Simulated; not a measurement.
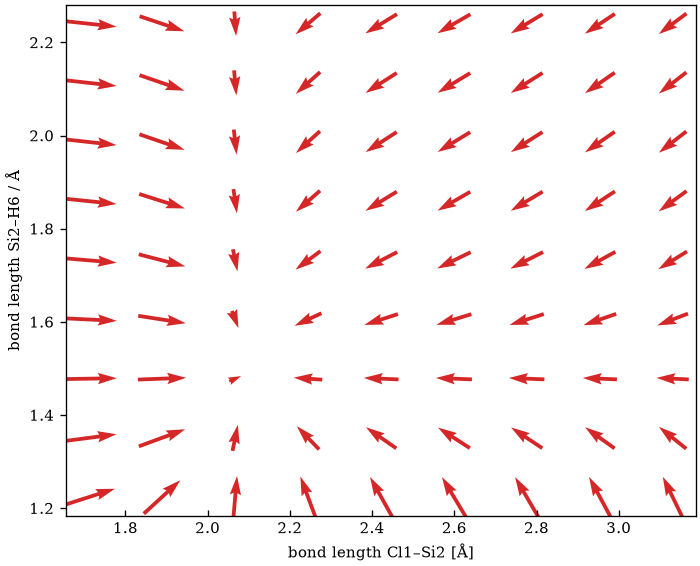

CH₅BClNSi, SMILES Cl[SiH2]B1CN1. Coordinates scanned: (1) bond length Cl1–Si2; (2) bond length Si2–H6. Nothing is relaxed (all other coordinates rigid). The grid has 9 × 9 points. The reference is spin-restricted, which grows unreliable where a bond is stretched far. Computed with RKS r2SCAN-D4/def2-SVP.

The picture shows arrows along the force (downhill), their lengths compressed.

Q: The arrows alone are given. Where is the energy lowest?

A: The arrows converge at about bond length Cl1–Si2 = 2.086 Å, bond length Si2–H6 = 1.493 Å (read from the interpolated surface).

The energy map of the same scan:

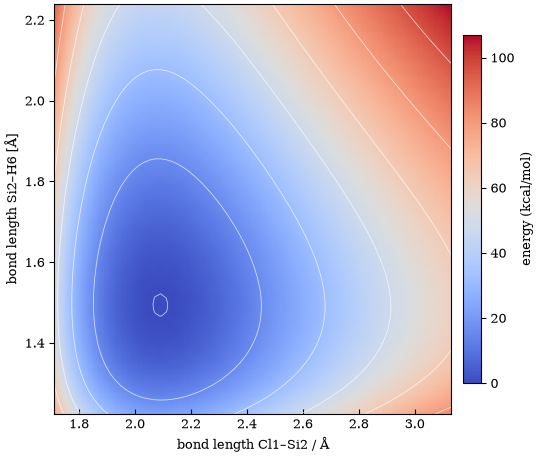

Energies are in kcal/mol, from the lowest grid point; between grid points the surface is interpolated.

The run behind this (10 atoms in its input) took 12 min of wall time on one thread of Arm Neoverse V1. The host was shared, so the time is rough. The program was a development build.
